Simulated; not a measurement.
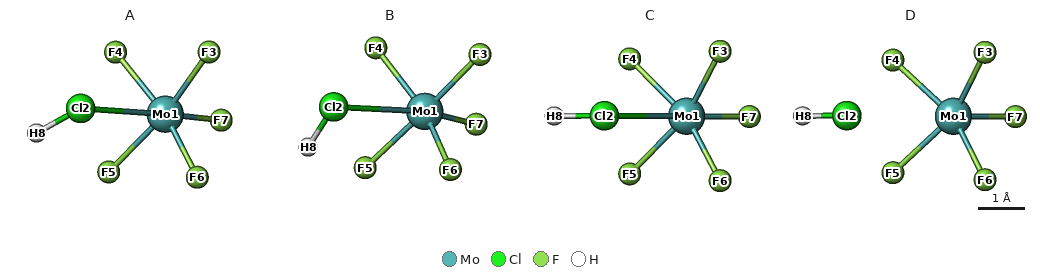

4 geometries from one relaxation of MoHClF$_{5}$ (multiplicity 2), in shuffled order. The picture is a ball-and-stick view, seen at a tilt.

The run was meant to prepare an end point of a later path (reaction) calculation, from a guessed geometry; whether the relaxed structure still is that end point isn't judged here.

Level of theory: UKS PBE/def2-SVP. (collinear spin; force threshold 0.03 eV/Å; at most 50 steps)

Put them in the order of the run, from the start to the converged end.

D, C, A, B. They are steps 0, 3, 12, 20, at +30.1 kJ/mol, +12.3 kJ/mol, +7.11 kJ/mol relative to the last. The largest move after the best rigid fit is that of H8, 0.92 Å. By element the largest moves are H 0.92 Å, F 0.54 Å, Cl 0.48 Å, Mo 0.30 Å. Among the contacts that change: Mo1–Cl2 3.502 → 2.816 Å, Mo1–F5 1.866 → 1.908 Å, Mo1–F4 1.866 → 1.833 Å, Cl2–H8 1.339 → 1.309 Å. New bonds form, among them: Mo1–Cl2 (3.50 → 2.82 Å). Among the angles between lasting bonds that change: F3–Mo1–F5 153.7° → 176.2°, F5–Mo1–F7 110.6° → 92.6°, F6–Mo1–F7 95.4° → 102.6°. After 16 accepted moves (20 points after the start) the energy has fallen by 30.1 kJ/mol. Largest force component: 0.78 eV/Å at the start, 0.022 eV/Å at the end. The line search rejected the trial steps at points 6, 10, 16, 18 of the run, counted from 0. Cost: 81 s on 4 threads of Arm Neoverse V1, on a shared host, peak memory 0.32 GiB.

Limits of the set-up: the start holds two separate molecules, 3.2 Å apart at their closest, whose relative position is a soft coordinate and is computed without a dispersion correction.
